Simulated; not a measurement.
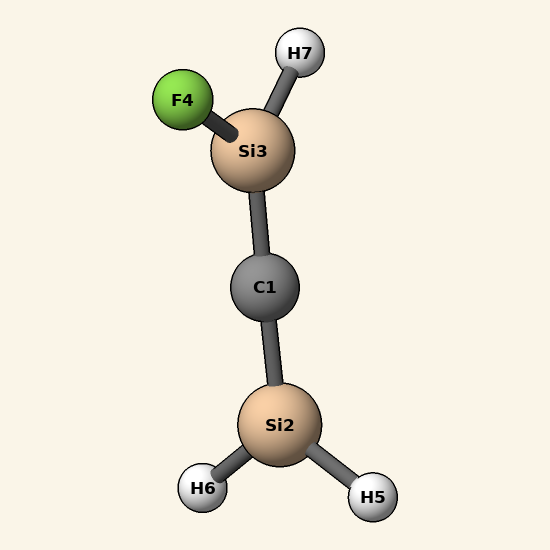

The questions are on Mulliken charges. The geometry was computed by an optimisation with PBE-D4/def2-SVP. No frequency run is at hand to confirm it as a minimum. Properties computed with RKS PBE-D4/def2-SVP.

Question: Which atom carries the highest charge (most positive or least negative)?

Answer: Si3 (0.48 e).

Question: And the lowest?

Answer: C1 (−0.32 e).

List the Mulliken charges.

| atom | value (e) |
| --- | --- |
| C1 | −0.32 |
| Si2 | 0.24 |
| Si3 | 0.48 |
| F4 | −0.28 |
| H5 | −0.04 |
| H6 | −0.04 |
| H7 | −0.04 |

Mulliken values depend strongly on the basis set and can even reverse the polarity of a bond.

The run behind this (7 atoms in its input) took 8.5 s on 2 threads of Intel Xeon Platinum 8488C. The host was shared, and the program was a development build.
